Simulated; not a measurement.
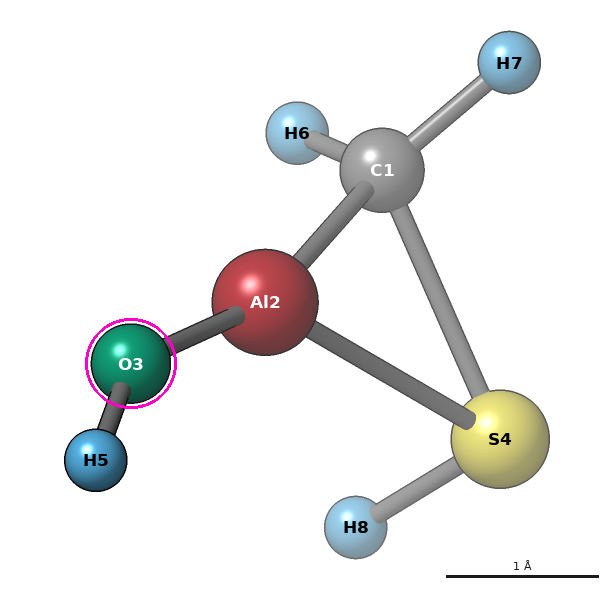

Orthographic view. Atoms fade into the background with distance from the viewer. Charge +1, singlet. The computed structure is the end point of a PBE-D4/def2-SVP optimisation. No frequency run is at hand to confirm it as a minimum.

**Which atoms are bonded to the circled atom?**

The circled atom is O3; it is bonded to Al2, H5.

**Of Al2 and O3, which is nearer the viewer?**

O3; the bond to Al2 points away from the viewer, so it looks shorter than its 1.64 Å.

**What is the shortest path along bonds from the circled atom to H8?**

O3–Al2–S4–H8, 3 bonds; through space the two are 4.13 Å apart.

**Which atom is nearest the viewer?**

H5, 2.8 Å in front of the mean position.

The run behind this (8 atoms in its input) took 57 s of wall time on 2 threads of Arm Neoverse V1. The host was shared, so the time is rough. The program was a development build.
